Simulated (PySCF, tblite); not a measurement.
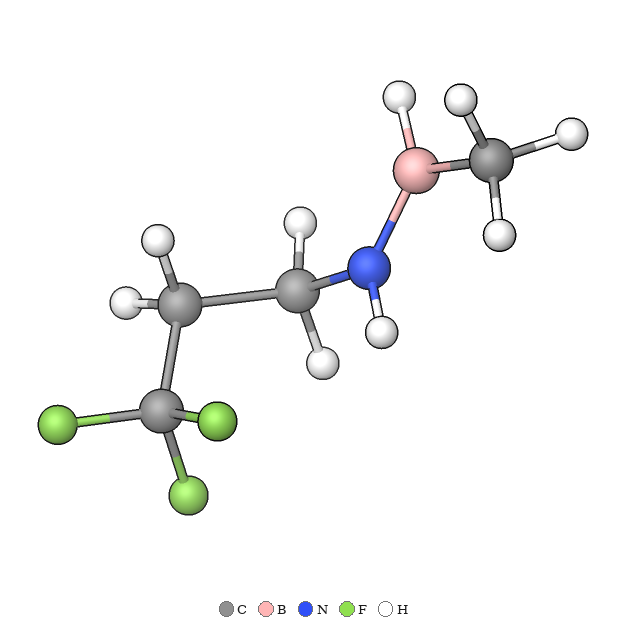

The picture shows a molecular structure as a ball-and-stick model. Every bond is drawn as one stick, whatever its order.

Computed geometry: GFN2-xTB optimisation. A GFN2-xTB frequency run at this geometry shows a minimum.

What does the picture show?

Formula C4H9BF3N. As SMILES it reads `CBNCCC(F)(F)F`. It has no ring. Among its groups: C–F bond, B–H bond. The point group is C1. Coordination: 4 C tetrahedral; 1 B trigonal planar; 1 N trigonal planar.

The parts below concern this one geometry. Atoms keep their numbers from picture to picture.

## Shape

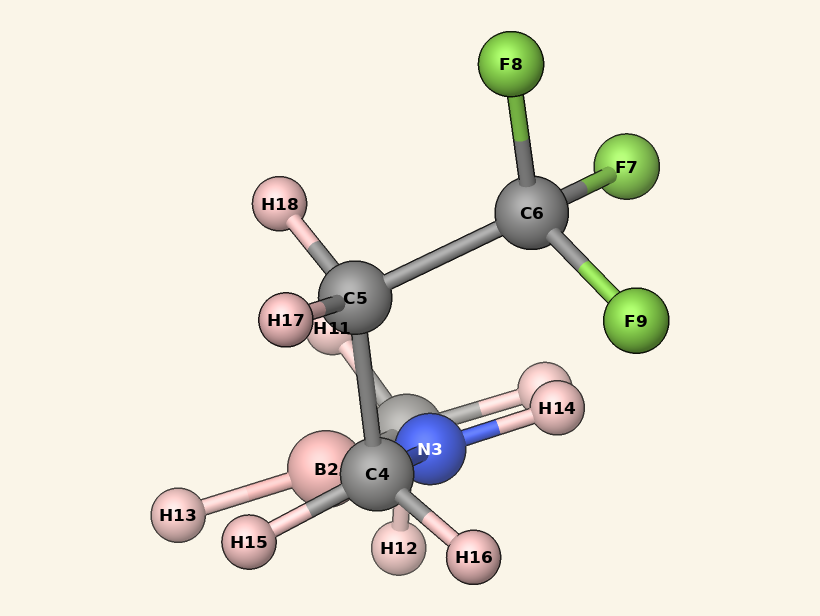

N3 lies behind C4. The molecule seen a little off the C4–N3 bond, C4 in front. Depth is shown by fading: the farther an atom, the more it takes the colour of the background. A GFN2-xTB frequency run at this geometry shows a minimum.

What is the torsion angle C5–C4–N3–B2? The sign is positive where the front bond must turn clockwise to cover the back bond.

−106°, anticlinal.

## Charges

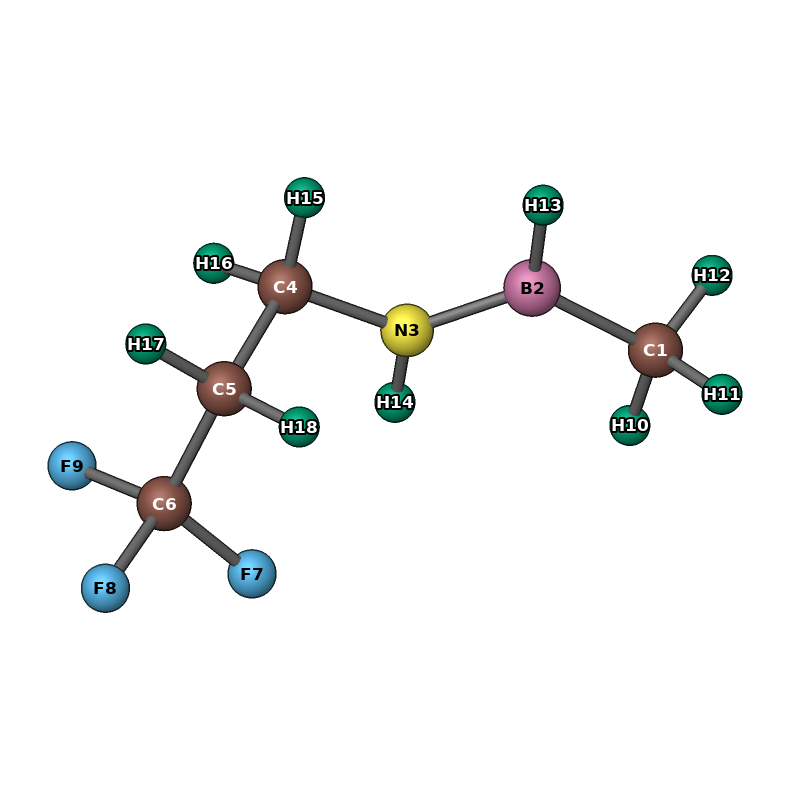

The questions are on IAO charges. A GFN2-xTB frequency run at this geometry shows a minimum. Method: PBE0/pcSseg-1, gas phase (PySCF 2.14.0).

Give the IAO charges atom by atom.

| atom | value (e) |
| --- | --- |
| C1 | −0.58 |
| B2 | 0.12 |
| N3 | −0.36 |
| C4 | −0.14 |
| C5 | −0.32 |
| C6 | 0.81 |
| F7 | −0.29 |
| F8 | −0.29 |
| F9 | −0.29 |
| H10 | 0.13 |
| H11 | 0.16 |
| H12 | 0.16 |
| H13 | −0.01 |
| H14 | 0.26 |
| H15 | 0.16 |
| H16 | 0.15 |
| H17 | 0.17 |
| H18 | 0.17 |

## NMR shielding

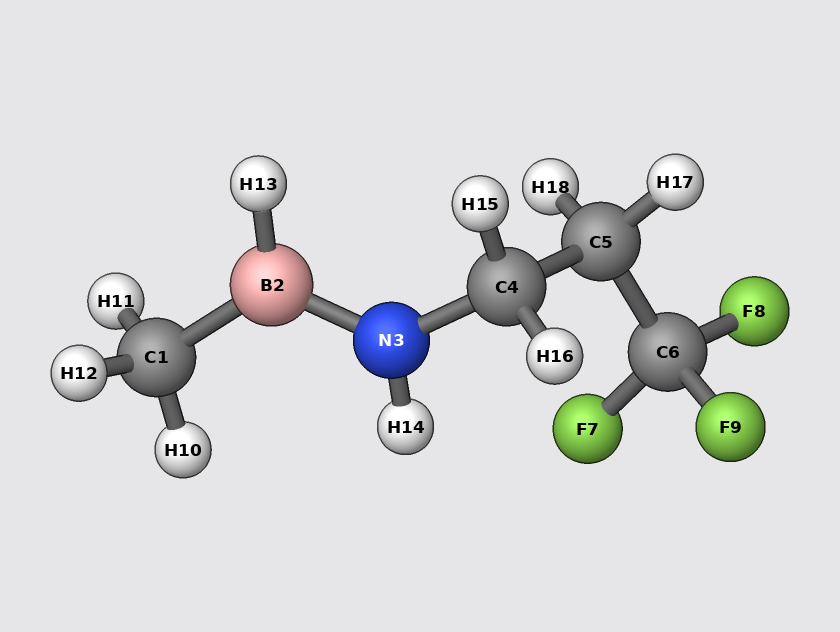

A GFN2-xTB frequency run at this geometry shows a minimum. Level of theory: GIAO PBE0/pcSseg-1 NMR shielding, non-relativistic, gas phase (PySCF 2.14.0). Principal shieldings σ11 ≤ σ22 ≤ σ33, span Ω = σ33 − σ11, skew κ = 3(σiso − σ22)/Ω.

Give the shielding tensors of the N atoms.

| atom | σ11 | σ22 | σ33 | σiso | Ω | κ |
| --- | --- | --- | --- | --- | --- | --- |
| N3 | 9.2 | 167.0 | 194.6 | 123.6 | 185.3 | −0.70 |

Shieldings and span in ppm.

## Electronic properties

A GFN2-xTB frequency run at this geometry shows a minimum. Level of theory: PBE0/pcSseg-1, gas phase (PySCF 2.14.0).

What is the HOMO energy (Kohn–Sham orbital)?

−7.98 eV.

What is the HOMO–LUMO gap?

8.57 eV.

Give the dipole moment at this level.

1.37 D.

The geometry is semi-empirical. Around B such bond lengths and angles can be off by a tenth of an ångström or more and by several degrees, and values that hang on the shape move with them.

Wall time with 18 atoms in the input: PBE0/pcSseg-1 NMR shielding in PySCF, 1.9 min, on one thread of Intel Xeon at 2.5 GHz. The hosts were shared with other jobs.
